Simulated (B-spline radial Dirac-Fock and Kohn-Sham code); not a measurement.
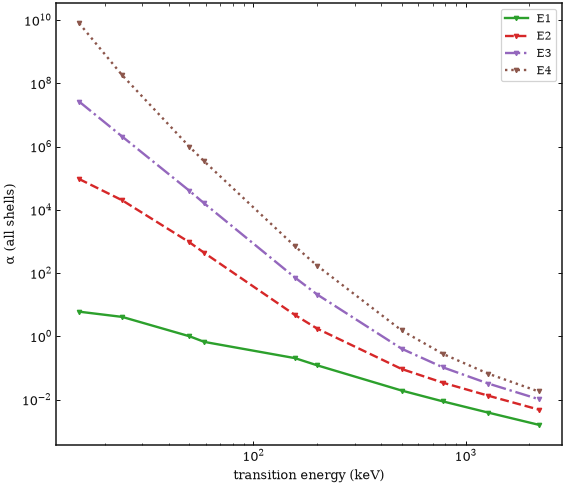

Total internal conversion coefficients against transition energy, at the marked points and joined by straight lines (also across edges). The total sums all shells and leaves out internal pair formation. It refers to lawrencium (Z = 103). Method: a Dirac–Hartree–Slater potential of the neutral atom, no hole, surface-current nucleus (computed with a radial B-spline solver).

**How do the multipoles rank at 200 keV?**

E4 (170), E3 (20.9), E2 (1.75), E1 (0.121).

**Above what energy does an E1 transition emit more photons than conversion electrons?**

Between 50.0 and 58.7 keV, where α drops through 1.
